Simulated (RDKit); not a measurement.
**Geometry relaxation of C4H9BrSi**

C4H9BrSi, SMILES C[SiH]1CCC1Br, computed with MMFF94 (RDKit 2026.09.1).

The atoms were displaced at random from an optimised geometry.

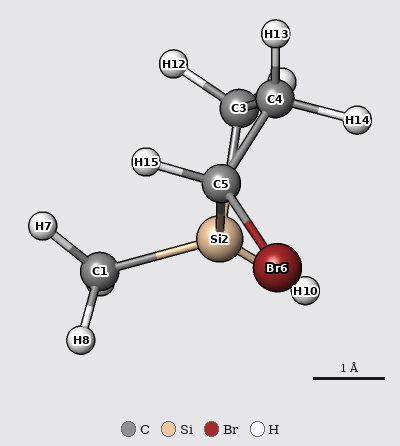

Figure 1. The structure as given in the input (ball-and-stick view, seen at a tilt; atoms are numbered from 1 in the order of the input).

Key numbers

| quantity | value |
| --- | --- |
| outcome | converged |
| total energy | 0.022512 hartree |
| hardware | 1 thread of Intel Xeon (Sapphire Rapids), 176 GiB of memory available, shared host |
| peak memory | 0.074 GiB |

Settings chosen away from the usual ones: every; ftol; nmax; noele.

Input file (job.py)
```python
# MMFF94 minimise with RDKit
import json
import numpy as np
from rdkit import Chem
from rdkit.Chem import AllChem
from rdkit.Chem import rdDetermineBonds

mol = Chem.MolFromXYZFile("mol.xyz")
rdDetermineBonds.DetermineBonds(mol, charge=0)
print("perceived SMILES:", Chem.MolToSmiles(Chem.RemoveHs(mol)))
symbols = [a.GetSymbol() for a in mol.GetAtoms()]
start = mol.GetConformer().GetPositions().copy()

props = AllChem.MMFFGetMoleculeProperties(mol, mmffVariant="MMFF94")
props.SetMMFFEleTerm(False)
ff = AllChem.MMFFGetMoleculeForceField(mol, props)
e0 = ff.CalcEnergy()
print(f"start   E = {e0:.5f} kcal/mol")
path, flag, n = [], 1, 0
while flag and n < 2000:
    flag = ff.Minimize(maxIts=10, forceTol=0.0001)
    n += 10
    path.append((n, ff.CalcEnergy(), mol.GetConformer().GetPositions().tolist()))
    print(f"{n:5d}   E = {path[-1][1]:.5f} kcal/mol")
print("converged" if flag == 0 else "iteration limit reached")
final = mol.GetConformer().GetPositions()
for a, p in zip(symbols, final):
    print(f"{a:<2} {p[0]:11.5f} {p[1]:11.5f} {p[2]:11.5f}")
print(f"energy gained {e0 - path[-1][1]:.4f} kcal/mol")
json.dump(dict(symbols=symbols, start=start.tolist(), start_energy=e0, energy=path[-1][1], final=final.tolist(), path=path, success=flag == 0), open("results.json", "w"))
```

File mol.xyz
```
15

C      0.064547    -1.702404    -1.400222
Si    -0.482306    -0.730192     0.116485
C      1.052028     0.102935     0.877362
C      0.236303     1.422753     0.970731
C     -0.772353     1.140992    -0.180884
Br    -2.596679     1.497399    -0.032484
H      0.614792    -1.048587    -2.142862
H     -0.876208    -1.882428    -2.009817
H      0.446467    -2.574891    -1.150489
H     -1.218745    -1.428328     1.233899
H      1.568647    -0.288139     1.760147
H      1.900166     0.318968     0.158784
H      0.670485     2.404457     1.025667
H     -0.414686     1.391732     1.990082
H     -0.312331     1.432235    -1.194170
```

Command:
```bash
python job.py
```

Output
```
perceived SMILES: C[Si@H]1CC[C@@H]1Br
start   E = 35.88040 kcal/mol
   10   E = 15.77789 kcal/mol
   20   E = 14.28727 kcal/mol
   30   E = 14.14528 kcal/mol
   40   E = 14.13228 kcal/mol
   50   E = 14.12838 kcal/mol
   60   E = 14.12666 kcal/mol
   70   E = 14.12644 kcal/mol
   80   E = 14.12630 kcal/mol
   90   E = 14.12625 kcal/mol
  100   E = 14.12624 kcal/mol
  110   E = 14.12623 kcal/mol
  120   E = 14.12622 kcal/mol
  130   E = 14.12621 kcal/mol
  140   E = 14.12621 kcal/mol
  150   E = 14.12621 kcal/mol
  160   E = 14.12621 kcal/mol
  170   E = 14.12621 kcal/mol
converged
C      0.00439    -1.65543    -1.40773
Si    -0.39354    -0.75004     0.11936
C      1.08571     0.15310     0.85574
C      0.16617     1.40463     1.03142
C     -0.76229     1.08368    -0.19067
Br    -2.61586     1.55024     0.01280
H      0.65976    -1.07734    -2.06714
H     -0.89759    -1.89601    -1.97941
H      0.51354    -2.60068    -1.19446
H     -1.27473    -1.41730     1.11224
H      1.48744    -0.25709     1.78507
H      1.90245     0.29865     0.14199
H      0.70170     2.35864     0.94289
H     -0.34519     1.43453     2.00652
H     -0.35185     1.42693    -1.14640
energy gained 21.7542 kcal/mol
```

Trajectory as extended XYZ (Å, eV, eV/Å), 17 frames, from step=10 to step=170
```
15
Properties=species:S:1:pos:R:3 step=10 energy=0.68419
C     0.0135   -1.6389   -1.4167
Si   -0.4254   -0.7462    0.1118
C     1.0836    0.1378    0.8493
C     0.1552    1.4022    1.0390
C    -0.7510    1.1094   -0.2025
Br   -2.6077    1.5352   -0.0252
H     0.6522   -1.0942   -2.0804
H    -0.8888   -1.8800   -1.9896
H     0.4698   -2.6264   -1.1660
H    -1.2344   -1.4194    1.1687
H     1.5320   -0.2596    1.7670
H     1.8936    0.3116    0.1373
H     0.6804    2.3882    0.9919
H    -0.3640    1.3976    1.9842
H    -0.3287    1.4394   -1.1465
15
Properties=species:S:1:pos:R:3 step=20 energy=0.61955
C     0.0016   -1.6566   -1.4068
Si   -0.4001   -0.7491    0.1154
C     1.0896    0.1520    0.8488
C     0.1570    1.4026    1.0369
C    -0.7563    1.0932   -0.1953
Br   -2.6090    1.5493   -0.0166
H     0.6652   -1.0948   -2.0690
H    -0.8988   -1.8810   -1.9825
H     0.4805   -2.6217   -1.1843
H    -1.2539   -1.4164    1.1373
H     1.5152   -0.2536    1.7696
H     1.8981    0.3216    0.1306
H     0.6830    2.3718    0.9757
H    -0.3604    1.4054    2.0067
H    -0.3316    1.4340   -1.1443
15
Properties=species:S:1:pos:R:3 step=30 energy=0.61340
C     0.0006   -1.6607   -1.4052
Si   -0.3904   -0.7491    0.1194
C     1.0903    0.1596    0.8484
C     0.1603    1.4028    1.0389
C    -0.7573    1.0863   -0.1938
Br   -2.6124    1.5509   -0.0091
H     0.6684   -1.0945   -2.0640
H    -0.9031   -1.8828   -1.9817
H     0.4870   -2.6168   -1.1904
H    -1.2631   -1.4134    1.1234
H     1.5075   -0.2524    1.7723
H     1.8998    0.3194    0.1297
H     0.6855    2.3639    0.9676
H    -0.3574    1.4122    2.0111
H    -0.3357    1.4312   -1.1442
15
Properties=species:S:1:pos:R:3 step=40 energy=0.61283
C     0.0016   -1.6589   -1.4062
Si   -0.3892   -0.7499    0.1199
C     1.0901    0.1584    0.8515
C     0.1621    1.4030    1.0366
C    -0.7590    1.0845   -0.1925
Br   -2.6144    1.5484    0.0005
H     0.6691   -1.0913   -2.0627
H    -0.9016   -1.8841   -1.9822
H     0.4934   -2.6133   -1.1921
H    -1.2700   -1.4129    1.1162
H     1.5009   -0.2524    1.7761
H     1.9015    0.3133    0.1329
H     0.6911    2.3621    0.9584
H    -0.3528    1.4203    2.0104
H    -0.3426    1.4292   -1.1448
15
Properties=species:S:1:pos:R:3 step=50 energy=0.61266
C     0.0050   -1.6557   -1.4079
Si   -0.3931   -0.7499    0.1194
C     1.0857    0.1544    0.8552
C     0.1658    1.4051    1.0306
C    -0.7632    1.0837   -0.1911
Br   -2.6175    1.5488    0.0138
H     0.6680   -1.0815   -2.0623
H    -0.8956   -1.8870   -1.9846
H     0.5036   -2.6056   -1.1935
H    -1.2707   -1.4187    1.1153
H     1.4885   -0.2565    1.7836
H     1.9020    0.2995    0.1406
H     0.7005    2.3589    0.9423
H    -0.3456    1.4341    2.0068
H    -0.3533    1.4269   -1.1460
15
Properties=species:S:1:pos:R:3 step=60 energy=0.61259
C     0.0047   -1.6555   -1.4075
Si   -0.3930   -0.7503    0.1197
C     1.0862    0.1540    0.8549
C     0.1656    1.4048    1.0314
C    -0.7632    1.0832   -0.1902
Br   -2.6169    1.5485    0.0140
H     0.6678   -1.0814   -2.0627
H    -0.8965   -1.8875   -1.9840
H     0.5049   -2.6056   -1.1940
H    -1.2727   -1.4181    1.1135
H     1.4889   -0.2559    1.7840
H     1.9022    0.3001    0.1407
H     0.7005    2.3593    0.9423
H    -0.3451    1.4343    2.0065
H    -0.3533    1.4266   -1.1465
15
Properties=species:S:1:pos:R:3 step=70 energy=0.61258
C     0.0045   -1.6554   -1.4077
Si   -0.3928   -0.7502    0.1198
C     1.0860    0.1535    0.8554
C     0.1662    1.4046    1.0313
C    -0.7628    1.0831   -0.1905
Br   -2.6165    1.5486    0.0137
H     0.6645   -1.0797   -2.0646
H    -0.8972   -1.8909   -1.9820
H     0.5085   -2.6036   -1.1944
H    -1.2741   -1.4175    1.1126
H     1.4884   -0.2563    1.7847
H     1.9024    0.2996    0.1416
H     0.7010    2.3591    0.9424
H    -0.3449    1.4346    2.0066
H    -0.3529    1.4268   -1.1467
15
Properties=species:S:1:pos:R:3 step=80 energy=0.61257
C     0.0045   -1.6555   -1.4077
Si   -0.3931   -0.7503    0.1196
C     1.0860    0.1535    0.8555
C     0.1660    1.4048    1.0313
C    -0.7627    1.0833   -0.1905
Br   -2.6164    1.5492    0.0136
H     0.6639   -1.0794   -2.0649
H    -0.8972   -1.8916   -1.9817
H     0.5091   -2.6031   -1.1944
H    -1.2740   -1.4177    1.1126
H     1.4882   -0.2563    1.7848
H     1.9024    0.2994    0.1414
H     0.7011    2.3590    0.9425
H    -0.3450    1.4346    2.0065
H    -0.3527    1.4266   -1.1464
15
Properties=species:S:1:pos:R:3 step=90 energy=0.61257
C     0.0045   -1.6555   -1.4077
Si   -0.3932   -0.7502    0.1195
C     1.0859    0.1534    0.8555
C     0.1661    1.4047    1.0313
C    -0.7625    1.0834   -0.1906
Br   -2.6163    1.5493    0.0133
H     0.6626   -1.0787   -2.0656
H    -0.8973   -1.8930   -1.9810
H     0.5106   -2.6024   -1.1944
H    -1.2744   -1.4173    1.1125
H     1.4880   -0.2567    1.7848
H     1.9024    0.2991    0.1416
H     0.7013    2.3589    0.9426
H    -0.3451    1.4345    2.0065
H    -0.3525    1.4268   -1.1464
15
Properties=species:S:1:pos:R:3 step=100 energy=0.61257
C     0.0045   -1.6555   -1.4077
Si   -0.3933   -0.7502    0.1195
C     1.0858    0.1533    0.8556
C     0.1661    1.4047    1.0313
C    -0.7625    1.0835   -0.1906
Br   -2.6161    1.5497    0.0132
H     0.6619   -1.0784   -2.0660
H    -0.8974   -1.8937   -1.9806
H     0.5113   -2.6019   -1.1944
H    -1.2744   -1.4175    1.1124
H     1.4878   -0.2567    1.7849
H     1.9024    0.2991    0.1417
H     0.7014    2.3588    0.9427
H    -0.3451    1.4345    2.0065
H    -0.3523    1.4268   -1.1464
15
Properties=species:S:1:pos:R:3 step=110 energy=0.61257
C     0.0044   -1.6555   -1.4077
Si   -0.3933   -0.7501    0.1195
C     1.0858    0.1533    0.8556
C     0.1661    1.4047    1.0314
C    -0.7624    1.0835   -0.1906
Br   -2.6161    1.5497    0.0131
H     0.6614   -1.0782   -2.0662
H    -0.8974   -1.8942   -1.9804
H     0.5118   -2.6017   -1.1944
H    -1.2745   -1.4173    1.1124
H     1.4878   -0.2568    1.7849
H     1.9024    0.2989    0.1418
H     0.7015    2.3588    0.9427
H    -0.3451    1.4345    2.0065
H    -0.3522    1.4268   -1.1464
15
Properties=species:S:1:pos:R:3 step=120 energy=0.61257
C     0.0044   -1.6555   -1.4077
Si   -0.3935   -0.7501    0.1194
C     1.0857    0.1531    0.8557
C     0.1662    1.4046    1.0314
C    -0.7624    1.0837   -0.1907
Br   -2.6159    1.5502    0.0129
H     0.6603   -1.0776   -2.0669
H    -0.8975   -1.8955   -1.9797
H     0.5130   -2.6010   -1.1944
H    -1.2745   -1.4175    1.1123
H     1.4875   -0.2570    1.7851
H     1.9024    0.2988    0.1419
H     0.7016    2.3587    0.9428
H    -0.3452    1.4345    2.0065
H    -0.3519    1.4268   -1.1464
15
Properties=species:S:1:pos:R:3 step=130 energy=0.61257
C     0.0044   -1.6554   -1.4077
Si   -0.3935   -0.7501    0.1194
C     1.0857    0.1531    0.8557
C     0.1661    1.4046    1.0314
C    -0.7623    1.0836   -0.1906
Br   -2.6159    1.5502    0.0129
H     0.6602   -1.0776   -2.0669
H    -0.8975   -1.8955   -1.9797
H     0.5131   -2.6010   -1.1944
H    -1.2746   -1.4174    1.1123
H     1.4875   -0.2570    1.7850
H     1.9024    0.2987    0.1419
H     0.7016    2.3587    0.9428
H    -0.3452    1.4345    2.0065
H    -0.3519    1.4269   -1.1464
15
Properties=species:S:1:pos:R:3 step=140 energy=0.61257
C     0.0044   -1.6554   -1.4077
Si   -0.3935   -0.7501    0.1194
C     1.0857    0.1531    0.8557
C     0.1662    1.4046    1.0314
C    -0.7623    1.0837   -0.1907
Br   -2.6159    1.5501    0.0129
H     0.6601   -1.0775   -2.0669
H    -0.8975   -1.8956   -1.9796
H     0.5131   -2.6009   -1.1945
H    -1.2747   -1.4173    1.1123
H     1.4875   -0.2570    1.7850
H     1.9024    0.2987    0.1419
H     0.7016    2.3587    0.9428
H    -0.3452    1.4345    2.0065
H    -0.3519    1.4269   -1.1464
15
Properties=species:S:1:pos:R:3 step=150 energy=0.61257
C     0.0044   -1.6554   -1.4077
Si   -0.3935   -0.7500    0.1194
C     1.0857    0.1531    0.8557
C     0.1662    1.4046    1.0314
C    -0.7623    1.0837   -0.1907
Br   -2.6159    1.5502    0.0128
H     0.6598   -1.0774   -2.0671
H    -0.8976   -1.8960   -1.9794
H     0.5135   -2.6007   -1.1945
H    -1.2747   -1.4173    1.1122
H     1.4875   -0.2571    1.7851
H     1.9025    0.2987    0.1420
H     0.7017    2.3586    0.9429
H    -0.3452    1.4345    2.0065
H    -0.3519    1.4269   -1.1464
15
Properties=species:S:1:pos:R:3 step=160 energy=0.61257
C     0.0044   -1.6554   -1.4077
Si   -0.3935   -0.7500    0.1194
C     1.0857    0.1531    0.8557
C     0.1662    1.4046    1.0314
C    -0.7623    1.0837   -0.1907
Br   -2.6159    1.5502    0.0128
H     0.6598   -1.0774   -2.0671
H    -0.8976   -1.8960   -1.9794
H     0.5135   -2.6007   -1.1945
H    -1.2747   -1.4173    1.1122
H     1.4874   -0.2571    1.7851
H     1.9025    0.2987    0.1420
H     0.7017    2.3586    0.9429
H    -0.3452    1.4345    2.0065
H    -0.3518    1.4269   -1.1464
15
Properties=species:S:1:pos:R:3 step=170 energy=0.61257
C     0.0044   -1.6554   -1.4077
Si   -0.3935   -0.7500    0.1194
C     1.0857    0.1531    0.8557
C     0.1662    1.4046    1.0314
C    -0.7623    1.0837   -0.1907
Br   -2.6159    1.5502    0.0128
H     0.6598   -1.0773   -2.0671
H    -0.8976   -1.8960   -1.9794
H     0.5135   -2.6007   -1.1945
H    -1.2747   -1.4173    1.1122
H     1.4874   -0.2571    1.7851
H     1.9024    0.2987    0.1420
H     0.7017    2.3586    0.9429
H    -0.3452    1.4345    2.0065
H    -0.3518    1.4269   -1.1464
```

Time and hardware: the RDKit run behind this (15 atoms in its input) took 0.28 s of wall time on one thread of Intel Xeon Platinum 8488C (Sapphire Rapids). The machine was shared with other jobs, which can slow a run.
